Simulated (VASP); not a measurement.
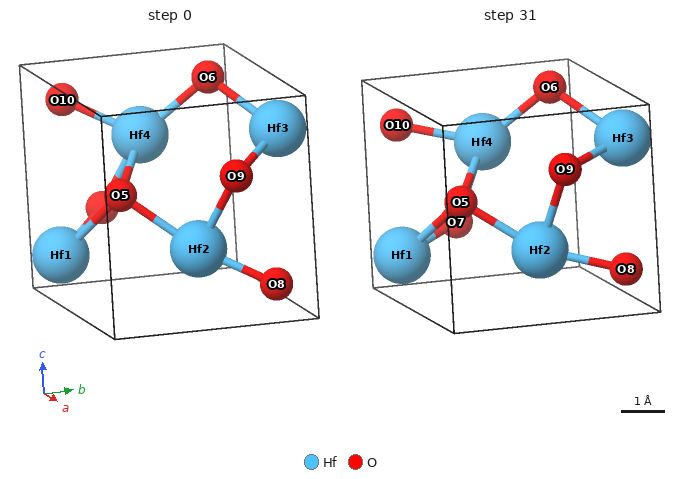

The structure of a crystal of Hf$_{2}$O$_{3}$ (a generated structure, set up in P2_1) before (left) and after (right) a relaxation, at one scale.

A ball-and-stick model of the cell of the calculation, seen slightly off an axis.

The run lets cell and atoms move.

All numbers below come from VASP, Kohn-Sham DFT of a periodic cell, PBE, VASP PAW PBE potentials, recommended.

Input
```
PREC = Accurate
ENCUT = 600
EDIFF = 1E-7
ISMEAR = 0
SIGMA = 0.05
LREAL = False
LASPH = True
NELM = 80
ALGO = Fast
ISIF = 3
LWAVE = False
LCHARG = False
GGA = PE
IBRION = 2
NSW = 60
EDIFFG = -0.005
```

Run as
```bash
cat potpaw_PBE.64/Hf_pv/POTCAR potpaw_PBE.64/O/POTCAR > POTCAR
mpirun -np 1 vasp_std > vasp.out
```

### Describe what moved and what it gained.

The run was cut off at its time limit before the relaxation converged, so the last structure is only a point on the way. Over 31 geometry steps the energy falls by 0.198 eV per cell of the calculation. The largest force component goes from 0.38 to 0.17 eV/Å. The pressure goes from −2.03 to −1.08 GPa. The largest moves relative to the cell, 0.41 Å, are those of O9 and O10. O9 goes along [−1 −2 2]. Largest moves by element: O 0.41 Å, Hf 0.06 Å. Cell: a 5.118 → 5.078 Å (−0.8 %), b 5.186 → 5.239 Å (+1.0 %), c 5.284 → 4.928 Å (−6.7 %), β 99.4° → 96.8°. Volume −5.9 %. Among the contacts that change: Hf1–Hf3 3.559 → 3.431 Å, Hf1–Hf4 3.426 → 3.302 Å, Hf1–Hf3 (another image) 3.453 → 3.332 Å, Hf1–Hf4 (another image) 3.426 → 3.323 Å. Among the angles between lasting bonds that change: O5–Hf4–O10 100.5° → 85.1°, O6–Hf4–O10 116.4° → 129.2°, Hf1–O10–Hf4 111.0° → 101.9°. The space group stays P2_1 (No. 4).

Run time: the PBE cell relaxation behind this (10 atoms in its input) was stopped at its time limit after 57 min of wall time on one MPI rank of AMD EPYC 9R45 (Zen 5). The host was shared with other jobs.
